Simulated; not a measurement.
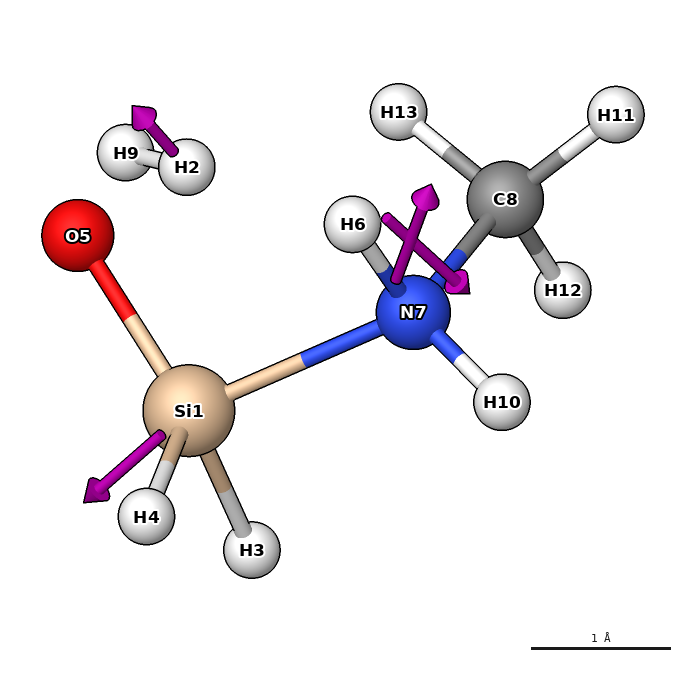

Arrows show the forces on the atoms, 0.6 Å of arrow for 1 eV/Å; forces under a tenth of the largest aren't drawn. Level of theory: PBE0-D4/def2-SVP.

### Along which bond is the force strongest?

H6–N7, now 1.088 Å: the forces pull its atoms together, so a first step downhill shortens it.

List the force components in the frame of the picture (x right, y up, z towards the viewer), in eV/Å.

```
atom     Fx     Fy     Fz
 Si1  −0.96  −0.84  −0.77
  H2  −0.51   0.58   0.67
  H3   0.00  −0.01   0.00
  H4   0.00   0.00   0.00
  O5  −0.01   0.02   0.00
  H6   1.02  −0.93  −1.16
  N7   0.43   1.17   1.24
  C8   0.00   0.01  −0.01
  H9   0.01   0.00   0.02
 H10   0.01   0.00   0.00
 H11   0.00   0.00   0.00
 H12   0.00   0.00   0.00
 H13   0.00   0.00   0.00
```

Timing: the PBE0-D4/def2-SVP run behind this (13 atoms in its input) took 6.4 min of wall time on 4 threads of Intel Xeon at 2.5 GHz. The host was shared, so the time is rough. The program was a development build.
